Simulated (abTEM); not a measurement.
# How ZnSe diffracts electrons along [001]

ZnSe (space group F4̄3m, No. 216); a = 5.737 Å. A parallel beam of 100 keV electrons enters along [001]; the intensities behind ever thicker crystals come from a multislice simulation (abTEM) with the atoms at rest. Each diffracted beam stands for itself alone; its equivalents by symmetry are as strong.

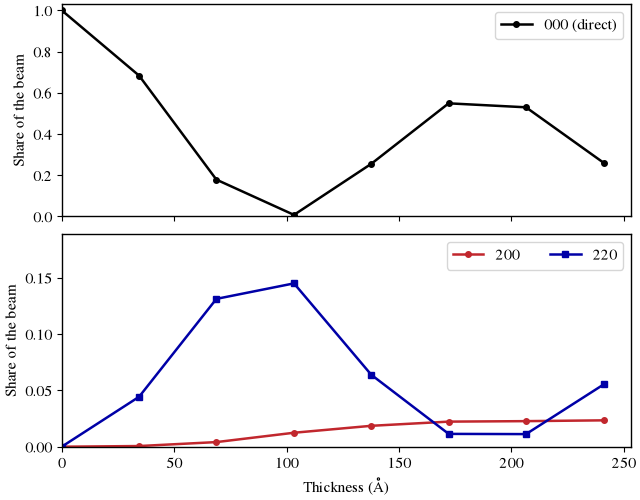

The direct beam falls to 1 % near 103 Å and is back at 55 % near 172 Å. Electrons scatter so strongly that those in the diffracted beams are scattered back again; in thick crystals intensity swings to and fro between the beams. The strongest diffracted beam, 220, reaches 14.5 % at 103 Å.

The run (abTEM, diffraction pattern, ZnSe) took 8.3 s on 1 thread of Arm Neoverse V2, shared host.
